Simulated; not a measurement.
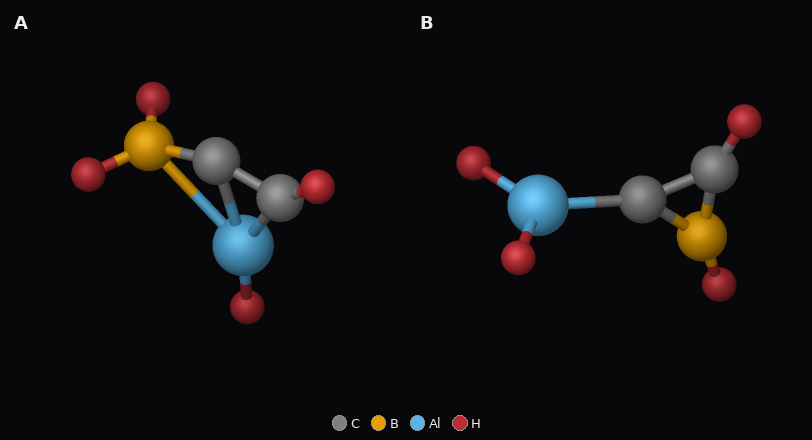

2 stationary structures of one formula. Geometries: PBE0-D4/def2-TZVP. Electronic energies: RHF-CCSD(T) (frozen core)/def2-TZVPP, without zero-point energy. No frequency run is at hand to confirm each as a minimum. Each is one conformer, not always the lowest.

### Which is lowest in energy, and by how much?

B is lowest (Cs); A lies 4.6 kcal/mol above it (Cs).

Give E(B) − E(A) in kcal/mol at these levels too: r2SCAN-D4/def2-TZVPP; RHF-CCSD(T) (frozen core)/def2-TZVPP; ωB97M-V/def2-TZVPP; PBE0-D4/def2-TZVPP; PBE-D4/def2-TZVPP; PBE0-D4/def2-TZVP; B3LYP-D4/def2-TZVPP.

```json
{"level": "r2SCAN-D4/def2-TZVPP", "E(B) − E(A) (kcal/mol)": "−1.9"}
{"level": "RHF-CCSD(T) (frozen core)/def2-TZVPP", "E(B) − E(A) (kcal/mol)": "−4.6"}
{"level": "ωB97M-V/def2-TZVPP", "E(B) − E(A) (kcal/mol)": "−6.4"}
{"level": "PBE0-D4/def2-TZVPP", "E(B) − E(A) (kcal/mol)": "−3.6"}
{"level": "PBE-D4/def2-TZVPP", "E(B) − E(A) (kcal/mol)": "−0.1"}
{"level": "PBE0-D4/def2-TZVP", "E(B) − E(A) (kcal/mol)": "−3.7"}
{"level": "B3LYP-D4/def2-TZVPP", "E(B) − E(A) (kcal/mol)": "−6.0"}
```

Time and hardware: 14 timed runs behind this (inputs of 8 atoms) needed 1.7 to 38 s of wall time each (median 4.1 s), on 2 threads of Arm Neoverse V2. Of these: PBE-D4/def2-TZVPP (2 runs), 1.7 to 2.1 s each; CCSD(T)/def2-TZVPP (2 runs), 37 to 38 s each. This isn't a like-for-like benchmark. The hosts were shared with other jobs. The program was a development build.
